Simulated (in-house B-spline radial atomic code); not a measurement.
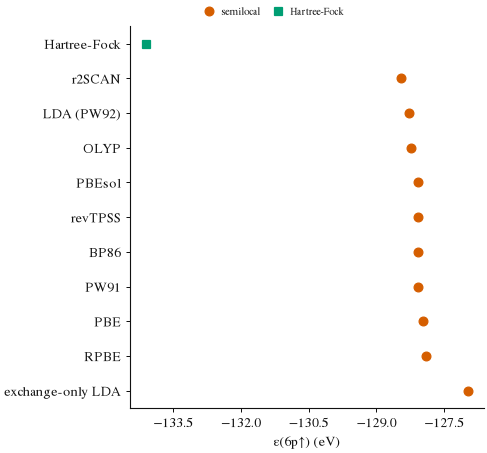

The Pu⁹⁺ ion in the configuration [Xe] 4f14 5d10 5f3 6s2 6p2 (high spin). All runs are non-relativistic, spin-polarised and spherical, computed with an in-house B-spline radial code. Hartree-Fock is the average over the configuration. The plot shows the eigenvalue (eV) of the 6p up orbital by 11 methods.

Rank the methods.

Answer. The deepest is Hartree-Fock (−134.1) and the shallowest exchange-only LDA (−127.0), a spread of 7.13 eV. In order (eV): Hartree-Fock (−134.1), r2SCAN (−128.4), LDA (PW92) (−128.3), OLYP (−128.2), PBEsol (−128.1), revTPSS (−128.1), BP86 (−128.1), PW91 (−128.1), PBE (−128.0), RPBE (−127.9), exchange-only LDA (−127.0). On the whole, exact exchange removes self-interaction and deepens occupied levels.

Timing: 11 timed runs behind this needed 0.32 to 0.75 s of wall time each (median 0.4 s), on one thread (processor not recorded).
